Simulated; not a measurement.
# Ta2N monolayer: from the cell to its phonons, part 2 of 2

How does Ta2N monolayer vibrate, and is this structure a minimum?

DFT PBE, scalar-relativistic, plane waves, PAW.

So far. Step 4 (Tight relaxation): The largest force component left is 0.28 meV/Å, within the tolerances set. Step 5 (Zone-centre response): Before it was imposed, the acoustic sum rule was missed by 9.7e-6 eV/Å². Small misses are needed for a sound result but don't prove that mesh and cutoff are converged. The lowest optical mode is real, 112 cm⁻¹.

### Step 6. Response at finite wavevector

Stability and thermal properties need the whole zone. Linear response on a 6×6×1 q mesh gives force constants as far as a supercell of that size would.

The input, input.yaml:

```yaml
crystal:
  lattice:
    - [3.0925915406, 0.0, 0.0]
    - [-1.5462957703, 2.6782628377, 0.0]
    - [0.0, 0.0, 28.6]
  atoms:
    - { symbol: "N", position: [0.0, 0.0, 0.3496503497] }
    - { symbol: Ta, position: [0.3333333333, 0.6666666667, 0.3905031094] }
    - { symbol: Ta, position: [0.6666666667, 0.3333333333, 0.30879759] }
  periodic: [true, true, false]
kpoints:
  mp_grid: { grid: [18, 18, 1] }
hamiltonian:
  xc: pbe
scf:
  occupations: { method: methfessel_paxton, width: 0.2 }
output:
  eigenvalues: true
phonons:
  method: dfpt
  qmesh: [6, 6, 1]
  temperatures: { t_max: 1000, t_step: 50 }
  qpath:
    path:
      - [0.0, 0.0, 0.0]
      - [0.5, 0.0, 0.0]
      - [0.33333333, 0.33333333, 0.0]
      - [0.0, 0.0, 0.0]
    npoints: 10
```

On the command line:

```sh
> dft run input.yaml --threads 4 --pin off --max-ram 14336MiB --backend cpu --events-out ev --progress --plain --runs-dir out
```

Numbers of over 12 decimals in the logs are rounded to 6 here.

The log of the run:

```text
[...]
Crystal: 3 atoms, lattice volume = 236.887 Å³
Basis set: ecut = 420 eV, 4607 PW (Γ), exchange–correlation on 48×48×384 points (8 copies of the dense FFT grid, shifted against one another)
Bands: 20, of which v1, the nominal top of the filled ones, is band 16 counted from 1 (15 counted from 0)
Symmetry: 12 space group operations
k-points: 37 of 324 (irreducible under 6 space group operations, time reversal used)
[...]
SCF iter   1: F=—  HF=-20247.847814 eV  |F-HF|=—  |Δ(HF+E_count)|=         —  Δρ=5.71e-3  dr2=6.38e-2  ethr=1.77e-3  ⟨swp⟩=11.2  Hψ=5899  notcnv=0
[...]
SCF iter   9: F=-20247.839004 eV  HF=-20247.839004 eV  |F-HF|=6.18e-11  |Δ(HF+E_count)|=   8.26e-9  S|Δr|=    0.00e0  Δρ=4.49e-8  dr2=8.99e-12  ethr=1.00e-12  ⟨swp⟩=16.0  Hψ=7767  notcnv=0
SCF 1 converged in 9 iterations: F = -20247.839004 eV  dr2 = 8.99e-12
[...]
phonons: the bands overlap, so this run is a metal and interpolates without the dipole-dipole term. If the crystal is really an insulator or semiconductor, its LO-TO splitting is missing
NSCF: frozen V_eff on 37 k-points
WARN: eigensolver did not converge (k=15): 1 band(s) unlocked after 2 eigensolves, warm-restarted (20 sweeps on the last) at ethr=1.29e-12 eV (storage-precision floor; scheduled 1.00e-12 eV) (lowest unlocked band 19, counted from 0; max residual 3.24e-5 eV among the unlocked bands, 3.24e-5 eV over every band; other slots of this pass that fall short are told together in one closing line; warning suppressed until the next SCF loop or pass starts)
[...]
DFPT response loops at q = (0, 0, 0) (fractional): preconditioner auto → none (partly filled bands, converged f_vac=0.746); β = 0.50; Broyden in place of MSR1
[...]
SCF converged after 9 iterations
[...]
Free energy (F): -20247.839004 eV
[...]
Internal energy: -20247.841914 eV  (E = F + TS)
E sigma→0 (E₀):  -20247.839732 eV
Entropy (-TS):   0.002910 eV (0.970 meV/atom)
Fermi energy:    -4.803577 eV
[...]
--- Band table (eV; the first three rows and the last of 37) ---
  k-point 0: bands = [... 12 lower, -7.5293, -5.8351, -5.6190, -5.4435, -5.4435, -3.4429, -3.3831, -3.3831]
  k-point 1: bands = [... 12 lower, -7.4051, -5.9622, -5.6049, -5.5505, -5.3737, -3.8205, -3.4377, -2.8672]
  k-point 2: bands = [... 12 lower, -7.1148, -6.2802, -5.9451, -5.4071, -5.1725, -3.9145, -3.4879, -2.9055]
  k-point 36: bands = [... 12 lower, -6.2396, -6.2396, -6.2249, -4.5141, -3.3410, -3.3410, -1.6413, -1.6413]
--- Phonons (Γ-DFPT): 6 representative perturbations + reference (Σ response iterations 30) ---
  ASR residual: 4.529e-5 → 0.000e0 eV/Å²; symmetrization residual: 3.773e-6 eV/Å²
[...]
ASR residual per site (eV/Å²): 4.53e-5 3.98e-5 3.89e-5
  Γ frequencies (cm⁻¹): 0.00 0.00 0.00 112.42 112.42 177.89 513.39 513.39 562.60
--- Phonons (arbitrary-q DFPT): 7 irreducible q on the 6×6×1 mesh ---
  q = [0.0000, 0.0000, 0.0000] (star 1, of the zone-centre solve; hermiticity 4.81e-7, symmetrization 3.90e-13, taken by the last average 7.45e-8): -0.00 0.00 0.00 112.42 112.42 177.89 513.39 513.39 562.60
  q = [0.0000, 0.1667, 0.0000] (star 6, 9 solved perturbations on 171 of 324 k-point pairs; hermiticity 7.35e-7, symmetrization 1.03e-10, taken by the last average 8.31e-8): 29.51 61.80 87.59 112.61 114.44 175.84 504.06 506.55 545.41
[...]
q = [0.1667, 0.1667, 0.0000] (star 6, 6 solved perturbations in 1485 linear systems a pass and spin channel, the states on 324 of 324 k-point pairs; hermiticity 3.54e-7, symmetrization 1.05e-10, taken by the last average 7.80e-8): 68.94 97.22 107.37 119.53 121.22 175.86 503.10 517.61 534.62
[...]
sum rule: each row above includes the acoustic sum rule's correction from the zone centre's row sums; it moved no ω² by more than (0.94 cm⁻¹)²
  mesh force constants: q→R imaginary residual 3.13e-18; ASR residual 4.529e-5 → 0.000e0 eV/Å²; symmetrization residual 5.329e-15 eV/Å²
  interpolated dispersion: 31 rows × 9 modes
  density of states and harmonic sums: on the 24×24×1 q-mesh, interpolated from the force constants of a 6×6×1 supercell (no non-analytic term)
  largest difference from the sums on the solved wave vectors: F 2.45e-2 eV, S 3.03e-5 and C_V 5.83e-6 eV/K
  zero-point energy: 0.139849 eV/cell   skipped modes (ω ≤ 0): 4, of them read as no rigid motion or as one in doubt: 1 (1.042e-2 modes/cell left out, lowest -3.22 cm⁻¹)   left out of the sums: 1.74e-3 of the cell's modes: C_V's classical limit lies that fraction below 3 k_B per atom; for a crystal, a wire or a layer, F and S can be off by more, and a phonons.interpolated_qmesh denser along its periods is the remedy for the sampling
```

Elapsed: 22 min, on 4 threads of Arm Neoverse V1, shared host; peak memory 3.3 GiB; 88 min of CPU time.

This step gave:

```yaml
sum_rule_residual_before_enforcement: 4.53e-5 eV/Å²
lowest_frequency_on_the_path: -3.272 cm⁻¹
highest_frequency_on_the_path_or_at_a_solved_wavevector: 562.6 cm⁻¹
mean_frequency: 251.1 cm⁻¹
lowest_mode_on_the_q_mesh_acoustic_modes_at_gamma_apart: 29.51 cm⁻¹
zero_point_energy_per_atom: 46.62 meV
heat_capacity_at_300_k: 21.21 J/(mol atoms K)
vibrational_entropy_at_300_k: 30.05 J/(mol atoms K)
edges_of_the_widest_gap_between_branches_on_path_and_mesh: 185.1, 482.6 cm⁻¹
```

Frequencies (cm⁻¹) solved at each irreducible wavevector; negative means imaginary. Frequencies by wavevector, by row:

```
q in reciprocal lattice units  star  mode 1  mode 2  mode 3  mode 4  mode 5  mode 6  mode 7  mode 8  mode 9
                        0 0 0     1       0       0       0   112.4   112.4   177.9   513.4   513.4   562.6
                   0 0.1667 0     6    29.5    61.8    87.6   112.6   114.4   175.8   504.1   506.6   545.4
                   0 0.3333 0     6    88.8   100.5   109.5   122.3   125.5   174.5     509     525   533.7
                     0 -0.5 0     3    87.7     105   110.3   123.1   127.3   185.1   482.6   525.8   547.9
              0.1667 0.1667 0     6    68.9    97.2   107.4   119.5   121.2   175.9   503.1   517.6   534.6
              0.1667 0.3333 0    12   102.7   109.3   109.9   122.6   135.1   173.7   494.9   516.8   530.8
              0.3333 0.3333 0     2   105.3   121.3   121.3   137.2   137.2   167.8   519.3   519.3   531.9
```

Interpolated from a 6×6×1 q mesh. The phonon branches at the labelled points (cm⁻¹):

```
point  branch 1  branch 2  branch 3  branch 4  branch 5  branch 6  branch 7  branch 8  branch 9
    Γ         0         0         0       112       112       178       513       513       563
    M        88       105       110       123       127       185       483       526       548
    K       105       121       121       137       137       168       519       519       532
    Γ         0         0         0       112       112       178       513       513       563
```

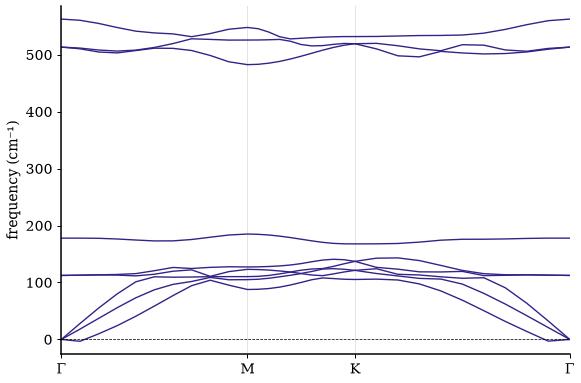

Phonon branches along the path.

The phonon density of states has structure finer than the step of the table below, so its rows give means over 25 cm⁻¹, whole bins alone (the curve runs from -2.5 to 562 cm⁻¹). Peaks (cm⁻¹: height): 107.5: 0.167, 177.5: 0.0816, 507.5: 0.0803, 532.5: 0.0986.

Tetrahedra on a 24×24×1 mesh, mean over bins of 5 cm-1. Interpolated from a 6×6×1 q mesh. The phonon density of states by wavenumber; means over each step:

```
wavenumber (cm⁻¹)  phonon density of states (1/cm⁻¹/cell)
               25                                 0.00546
               50                                 0.00881
               75                                  0.0143
              100                                  0.0815
              125                                  0.0820
              150                                 0.00600
              175                                  0.0399
              200                                  5.2e-5
              225                                       0
              250                                       0
              275                                       0
              300                                       0
              325                                       0
              350                                       0
              375                                       0
              400                                       0
              425                                       0
              450                                       0
              475                                 0.00172
              500                                  0.0469
              525                                  0.0585
              550                                  0.0128
```

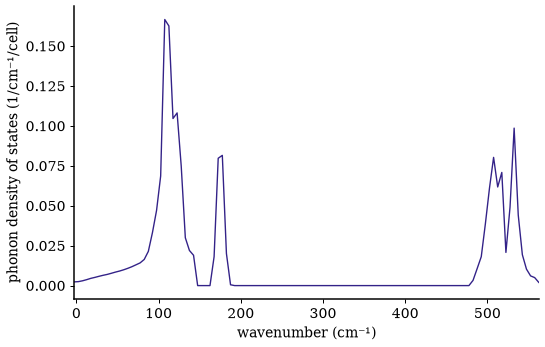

Phonon density of states against wavenumber.

The partial phonon density of states has structure finer than the step of the table below, so its rows give means over 25 cm⁻¹, whole bins alone (the curve runs from -13.3 to 590 cm⁻¹). Peaks (cm⁻¹: height): N 509.9: 0.0688, 532.6: 0.0647; Ta 111.8: 0.144, 176.3: 0.0703.

Phonopy on the run's constants, 21x21x1 mesh, Gaussian sigma 4.3 cm-1. Interpolated from a 6×6×1 q mesh. The partial phonon density of states by wavenumber; means over each step; values in 1/cm⁻¹/cell:

```
wavenumber (cm⁻¹)        N       Ta
                0   7.8e-5  0.00195
               25   2.2e-4  0.00528
               50   3.5e-4  0.00840
               75   5.9e-4   0.0142
              100  0.00237   0.0763
              125  0.00183   0.0819
              150   2.0e-4  0.00705
              175   8.9e-5   0.0382
              200   8.4e-7   8.3e-4
              225        0        0
              250        0        0
              275        0        0
              300        0        0
              325        0        0
              350        0        0
              375        0        0
              400        0        0
              425        0        0
              450        0        0
              475  0.00219   2.2e-4
              500   0.0435  0.00241
              525   0.0538  0.00242
              550   0.0144   6.9e-4
              575   3.4e-4   1.4e-5
```

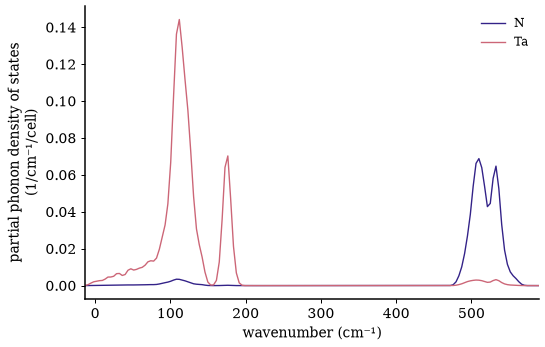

Partial phonon density of states against wavenumber.

Harmonic thermodynamic functions per atom, from the density of states. Interpolated from a 6×6×1 q mesh. Thermodynamic functions, by row:

```
T (K)  F_vib (meV/atom)  S (J/mol-atom/K)  C_V (J/mol-atom/K)
    0             46.62                 0                   0
  100             42.14             10.98               13.31
  200             24.71             21.98               18.49
  300             -2.44             30.05               21.21
  400            -36.98             36.37               22.59
  500            -77.41              41.5               23.35
  600            -122.7              45.8               23.79
  700            -172.1             49.49               24.07
  800            -225.1             52.71               24.26
  900            -281.3             55.58               24.39
 1000            -340.2             58.15               24.48
```

Symmetry leaves 7 wavevectors to solve. The lowest mode among them, the acoustic zeros apart, lies at q = (0, 0.167, 0) and is real, 29.5 cm⁻¹.

### Step 7. Isotope substitution

An isotope changes the mass and not the force constants, so no new electronic calculation is needed; the shifts show which modes move this element.

The same force constants with the mass of N changed from 14.007 to 15.000 u (phonopy, no LO-TO term). Both lists are sorted by frequency; levels can cross, so a row need not hold one and the same mode. Modes under 3 cm⁻¹ are left out. Isotope shifts, by row:

```
         q  rank  natural mass (cm⁻¹)  changed mass (cm⁻¹)
     0 0 0     4                112.4                112.4
     0 0 0     5                112.4                112.4
     0 0 0     6                177.9                177.9
     0 0 0     7                513.4                496.8
     0 0 0     8                513.4                496.8
     0 0 0     9                562.6                544.4
0 0.1667 0     1                29.51                29.46
0 0.1667 0     2                 61.8                61.72
0 0.1667 0     3                87.59                 87.5
0 0.1667 0     4                112.6                112.6
0 0.1667 0     5                114.4                114.4
0 0.1667 0     6                175.8                175.8
0 0.1667 0     7                504.1                487.7
0 0.1667 0     8                506.6                490.2
0 0.1667 0     9                545.4                527.9
0 0.3333 0     1                88.84                88.72
0 0.3333 0     2                100.5                100.5
0 0.3333 0     3                109.5                109.4
0 0.3333 0     4                122.3                122.2
0 0.3333 0     5                125.5                125.3
0 0.3333 0     6                174.5                174.5
0 0.3333 0     7                  509                492.6
0 0.3333 0     8                  525                508.1
0 0.3333 0     9                533.7                516.7
  0 -0.5 0     1                87.71                87.41
  0 -0.5 0     2                  105                  105
  0 -0.5 0     3                110.3                110.2
  0 -0.5 0     4                123.1                122.9
  0 -0.5 0     5                127.3                127.3
  0 -0.5 0     6                185.1                185.1
  0 -0.5 0     7                482.6                467.9
  0 -0.5 0     8                525.8                508.6
  0 -0.5 0     9                547.9                530.1
```

A mode of this element alone would shift by -3.37 %. The highest zone-centre frequency without the field goes from 562.6 to 544.4 cm⁻¹ (-3.2 %). The product of the frequency ratios over all optical modes at Γ is 0.906; the product rule, (m/m′)^(3k/2) (M′/M)^(3/2) with k = 1 such atoms and M the mass of the cell, gives 0.906.

### Step 8. Outcome

```yaml
space_group_after_relaxation_within_0p01_a: P-3m1
area_per_atom: 2.76 Å²
electronic_character: no gap on this mesh
highest_optical_mode_at_the_zone_centre_no_lo_to_term: 563 cm⁻¹
lowest_optical_zone_centre_mode: 112 cm⁻¹
lowest_mode_on_the_q_mesh_acoustic_modes_at_gamma_apart: 29.5 cm⁻¹
highest_frequency_on_the_path_or_at_a_solved_wavevector: 563 cm⁻¹
zero_point_energy_per_atom: 46.6 meV
heat_capacity_at_300_k: 21.2 J/(mol atoms K)
vibrational_entropy_at_300_k: 30.1 J/(mol atoms K)
imaginary_modes_on_the_6x6x1_q_mesh: none
```

In words: No mode is imaginary at the 7 irreducible wavevectors solved, but between them the interpolated path dips to 3.3i cm⁻¹, so stability is not settled. The optical modes at Γ span 112 to 563 cm⁻¹. The highest mode in this list at Γ, 562.6 cm⁻¹, is mostly motion of N (96 % of the kinetic energy). On the path and the mesh, the widest gap between branches runs from 185 to 483 cm⁻¹. With no gap, or one that is small against the smearing, the frequencies hang on the k mesh and the smearing, most of all near Kohn anomalies. The phonon runs are without spin polarisation, although the cell has an odd electron count. In a sheet or slab the interpolated bending branch near Γ is rough, since the rotational sum rule isn't imposed. Spin-orbit coupling is left out, which can matter for the heavy elements here. A phonon run warned that its eigensolver left some bands unconverged in a pass. The starting cell was built on a prototype and not taken from a measurement. These are harmonic frequencies at zero temperature: anharmonic shifts, linewidths and thermal expansion are left out.

[Logs are printed without paths, hosts, clocks, repeated set-up lines and the standing remarks that a program may print on its own settings, such as how far it seeks lower states.]

[Hosts, paths, dates, database ids (printed as entryN), source tags and the programs' standing remarks are cut or masked in the printed files.]
